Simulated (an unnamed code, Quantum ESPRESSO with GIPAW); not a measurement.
# Telling kinds of oxygen apart in Na₄Ca₂Si₃P₄O₂₀ glass

The model of phosphosilicate glass has 33 atoms (Na₄Ca₂Si₃P₄O₂₀). It was melted and quenched by classical molecular dynamics and then relaxed with PBE. Each point is one O atom, with its shielding from a GIPAW calculation (PBE, Quantum ESPRESSO) and its coupling from the field gradient by the unnamed code.

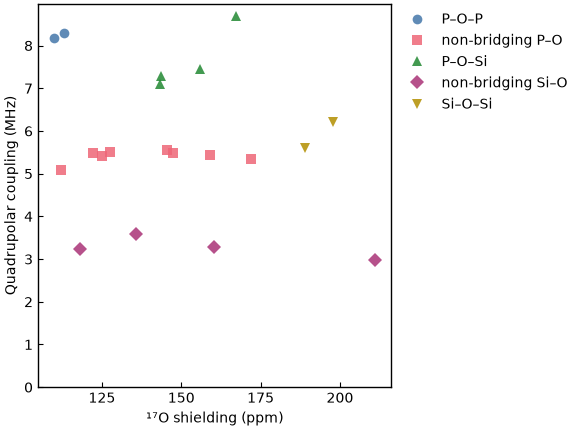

Oxygens in P–O–P bridges average 111.5 ppm and oxygens in Si–O–Si bridges 193.3 ppm. The two don't overlap on this axis. Computed so, ¹⁷O couplings come out about 10 to 20 % above those measured in silica. The cell is small and was quenched fast, so it shows how the kinds of atom differ, not how many of each a real glass holds.

Measured cost of this study's runs, whether or not they are used above (PBE, Na4Ca2Si3P4O20, 33 atoms, k-mesh 2×2×2), on shared hosts:

| program | run | cutoff | hardware | wall time |
| --- | --- | --- | --- | --- |
| unnamed code | cell relaxation | 420 eV | 4 threads of Intel Xeon 6975P-C (Granite Rapids) | 1.9 min |
| unnamed code | SCF and fields at the nuclei | 420 eV | 4 threads of Intel Xeon 6975P-C (Granite Rapids) | 7.8 s |

Each time is that of one step. Some steps read the files of earlier runs, which need not all be listed here.

[This study's Quantum ESPRESSO runs used a patched development version (8.0dev).]
